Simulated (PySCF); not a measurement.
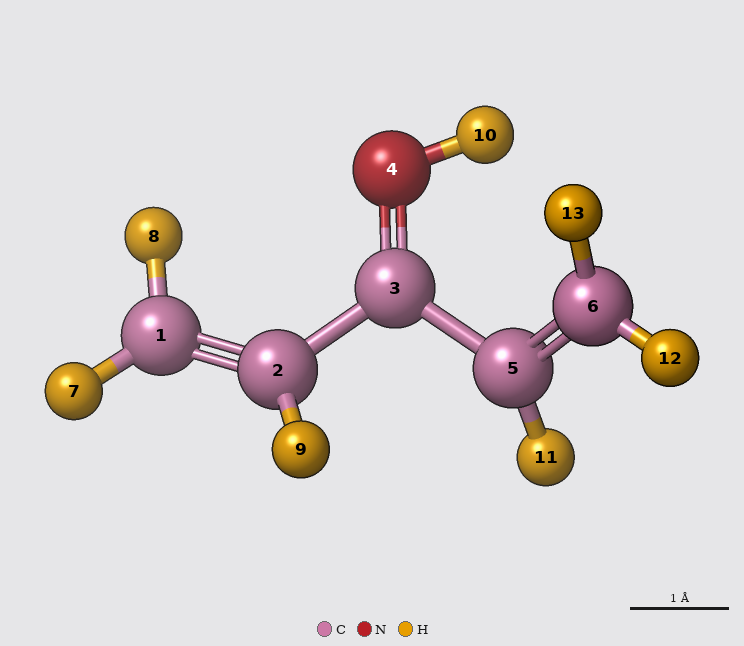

The atoms are numbered. Geometry: a frame of a GFN2-xTB molecular-dynamics simulation, not a minimum.

Give these bond angles: C2–C1–H7, C2–C1–H8, C1–C2–C3, C1–C2–H9, C3–C2–H9, C2–C3–N4, C2–C3–C5, N4–C3–C5, C3–N4–H10, C3–C5–C6, C3–C5–H11, C6–C5–H11, C5–C6–H12, C5–C6–H13.

| angle | degrees |
| --- | --- |
| C2–C1–H7 | 120.9 |
| C2–C1–H8 | 115.3 |
| C1–C2–C3 | 124.5 |
| C1–C2–H9 | 127.4 |
| C3–C2–H9 | 106.9 |
| C2–C3–N4 | 123.2 |
| C2–C3–C5 | 109.2 |
| N4–C3–C5 | 127.2 |
| C3–N4–H10 | 107.7 |
| C3–C5–C6 | 113.5 |
| C3–C5–H11 | 125.2 |
| C6–C5–H11 | 120.2 |
| C5–C6–H12 | 118.2 |
| C5–C6–H13 | 129.3 |

Timing: the PBE0/pcSseg-1 NMR shielding run behind this (13 atoms in its input) took 29 s (wall time) on one thread (processor not recorded).
